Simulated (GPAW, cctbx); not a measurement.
# HfPbO₃: does the functional change the density? PBE, LDA and RPBE

HfPbO₃ (space group Pm3̄m, No. 221), a = 4.170 Å. The same cell was run with PBE, LDA and RPBE in GPAW, and the bars show how far three structure factors of the conventional cell lie from those by PBE. The cell and the atoms were relaxed with PBE first. Core electrons are frozen as in free atoms.

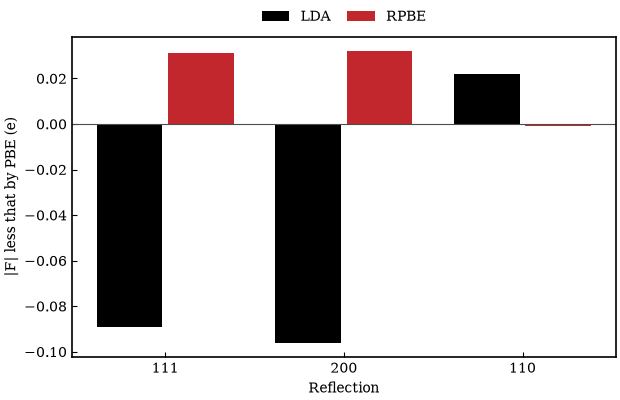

```
functional  F(111) (e)  F(200) (e)  F(110) (e)
       PBE      25.979     139.904     128.338
       LDA      25.890     139.808     128.360
      RPBE      26.010     139.936     128.337
```

The largest difference is −0.096 e, by LDA on 200. For comparison, bonding itself changes |F| of 200 by 0.741 e with PBE, so the choice of functional is a small correction to it.

Unless a measurement is named, the values are calculated.

Run times and hardware (HfPbO3), on shared hosts:

| program | run | level | atoms | k-mesh | cutoff | hardware | runs | wall time |
| --- | --- | --- | --- | --- | --- | --- | --- | --- |
| GPAW | SCF and density | PBE | 5 | 5×5×5 | 550 eV | 4 MPI ranks of Arm Neoverse V2 | 1 | 7.4 s |
| cctbx | structure factors | – | – | – | – | 1 thread of Arm Neoverse V2 | 3 | 0.22 to 0.23 s each |
| GPAW | SCF and density | LDA | 5 | 5×5×5 | 550 eV | 4 MPI ranks of Arm Neoverse V2 | 1 | 6.8 s |
| GPAW | SCF and density | RPBE | 5 | 5×5×5 | 550 eV | 4 MPI ranks of Arm Neoverse V2 | 1 | 7.3 s |

Each time is that of one step. Some steps read the files of earlier runs, which need not all be listed here.
